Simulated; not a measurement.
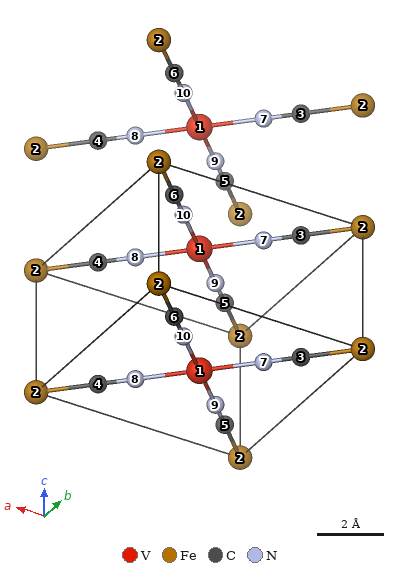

Solid VFeC$_{4}$N$_{4}$ (a generated structure, set up in P4/mmm) (coarse preliminary run), before the relaxation. The picture is a ball-and-stick view of the cell of the calculation, repeated 1 × 1 × 2 with one cell outlined, seen from a free direction.

Computed with DFT PBE, scalar-relativistic, plane waves, PAW.

The input:
```yaml
crystal:
  lattice:
    - [7.23440948, 0.0, 0.0]
    - [0.0, 7.23440948, 0.0]
    - [0.0, 0.0, 4.37334416]
  atoms:
    - { symbol: V, position: [0.5, 0.5, 0.0], spin: -2.0 }
    - { symbol: Fe, position: [0.0, 0.0, 0.0], spin: 4.0 }
    - { symbol: C, position: [0.1894243, 0.8105757, 0.0] }
    - { symbol: C, position: [0.8105757, 0.1894243, 0.0] }
    - { symbol: C, position: [0.1894243, 0.1894243, 0.0] }
    - { symbol: C, position: [0.8105757, 0.8105757, 0.0] }
    - { symbol: "N", position: [0.30378262, 0.69621738, 0.0] }
    - { symbol: "N", position: [0.69621738, 0.30378262, 0.0] }
    - { symbol: "N", position: [0.30378262, 0.30378262, 0.0] }
    - { symbol: "N", position: [0.69621738, 0.69621738, 0.0] }
basis:
  ecutwfc: 420
kpoints:
  mp_grid: { grid: [4, 4, 4] }
hamiltonian:
  xc: pbe
scf:
  occupations: { method: gaussian, width: 0.1 }
  lower_state_search: "off"
output:
  forces: true
  stress: true
  eigenvalues: true
  populations: true
magnetization:
  spin_polarized: true
relax:
  adjacent_minimum: "off"
  f_tol: 0.04
  max_steps: 70
  cell: { stress_tol: 0.4 }
```

Launched with:
```bash
dft run input.yaml --threads 1 --pin off --max-ram 2560MiB --backend cpu --events-out ev --progress --plain --runs-dir out
```

### What does the optimiser find from here?

The largest moves relative to the cell, 0.035 Å, are those of C3, C4, C5 and C6. C5 goes along [−1 −1 0]. By element the largest moves are C 0.035 Å, N 0.005 Å. V and Fe stay in place. The drawn cell changes as follows: a = b 7.234 → 7.114 Å (−1.7 %), c 4.373 → 4.328 Å (−1.0 %); the volume changes by −4.3 %. Some distances before and after: Fe2–C3 1.938 → 1.871 Å, V1–N10 2.008 → 1.979 Å, C3–N7 1.170 → 1.181 Å. The space group stays P4/mmm (No. 123). Over 3 accepted moves (4 points after the start) the energy falls by 16.0 meV per atom. The largest force component goes from 1.2 to 0.015 eV/Å. The pressure goes from −1.26 to −0.14 GPa. At 1 point the geometry stayed and the basis and grid were re-selected for the new cell (energy shift of 1.4 meV per atom at most each time).

Step by step:

```json
{"step": "0", "E − E(0), meV/atom": "0.00", "largest force component, eV/Å": "1.1517", "pressure, GPa": "-1.26", "volume, Å³/atom": "22.889", "note": ""}
{"step": "1", "E − E(0), meV/atom": "-11.84", "largest force component, eV/Å": "0.4867", "pressure, GPa": "-1.06", "volume, Å³/atom": "22.466", "note": ""}
{"step": "2", "E − E(0), meV/atom": "-17.28", "largest force component, eV/Å": "0.1114", "pressure, GPa": "0.44", "volume, Å³/atom": "21.820", "note": ""}
{"step": "3", "E − E(0), meV/atom": "-17.34", "largest force component, eV/Å": "0.0164", "pressure, GPa": "-0.04", "volume, Å³/atom": "21.901", "note": ""}
{"step": "4", "E − E(0), meV/atom": "-15.97", "largest force component, eV/Å": "0.0155", "pressure, GPa": "-0.14", "volume, Å³/atom": "21.901", "note": "same geometry, new basis"}
```

Final geometry:

```xyz
10
Lattice="7.1138 0.0000 0.0000 0.0000 7.1138 0.0000 0.0000 0.0000 4.3278" Properties=species:S:1:pos:R:3 pbc="T T T"
V     3.5569    3.5569    0.0000
Fe    0.0000    0.0000    0.0000
C     1.3229    5.7909    0.0000
C     5.7909    1.3229    0.0000
C     1.3229    1.3229    0.0000
C     5.7909    5.7909    0.0000
N     2.1578    4.9559    0.0000
N     4.9559    2.1578    0.0000
N     2.1578    2.1578    0.0000
N     4.9559    4.9559    0.0000
```

The end point in the same view:

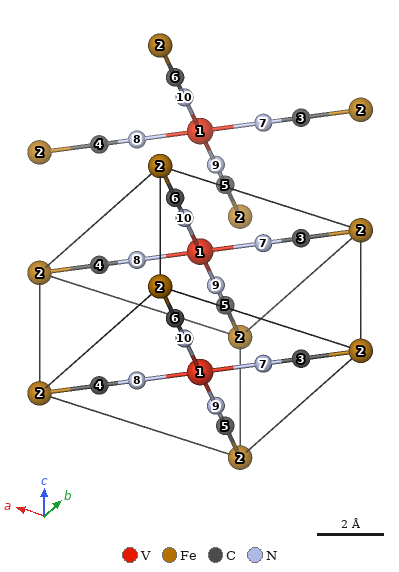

Limits of the set-up: without a dispersion correction the spacing of layers or molecules that only dispersion holds together is unreliable.

Cost: the PBE cell relaxation behind this (10 atoms in its input) took 81 s (wall time) on one thread of AMD EPYC 9R14 (Zen 4), with a peak memory of 0.75 GiB. The host was shared, and the program was a development build.
